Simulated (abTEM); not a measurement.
# TlI seen along [110] in a scanning transmission electron microscope

TlI in the cubic space group Pm3̄m; a = 4.289 Å. Multislice simulation (abTEM) with 200 keV electrons focused to a probe of 25 mrad half-angle, through 24 Å of crystal along [110], averaged over 2 snapshots of vibrating atoms. The potential is that of free atoms plus the change by bonding from a PBE density from GPAW (a 450 eV cutoff and 5 × 5 × 5 k-points). Columns that are equal by symmetry are averaged.

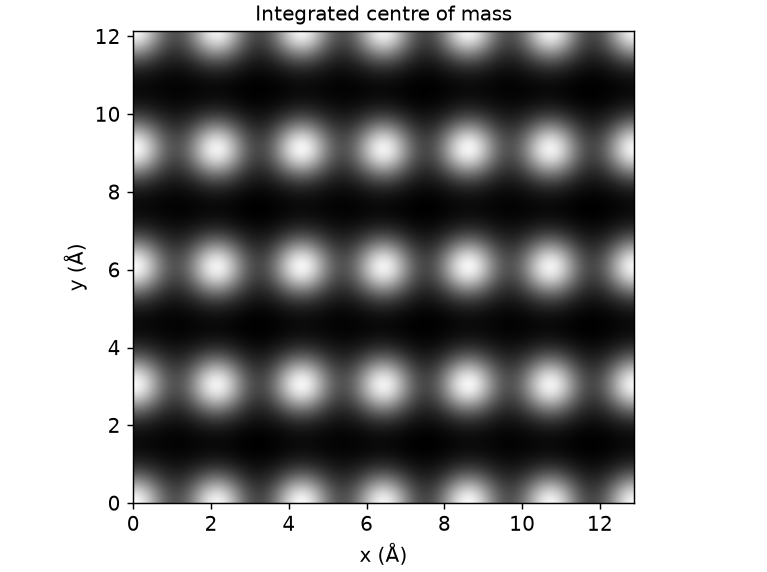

The integrated centre-of-mass signal is built from the deflection of the beam and is bright on the atoms; here the Tl column is the brightest and I the faintest of the columns.

Whether TlI takes this structure at room conditions isn't tested here.

Measured cost: 41 s on 1 thread of Arm Neoverse V2, shared host (abTEM, STEM image, TlI).
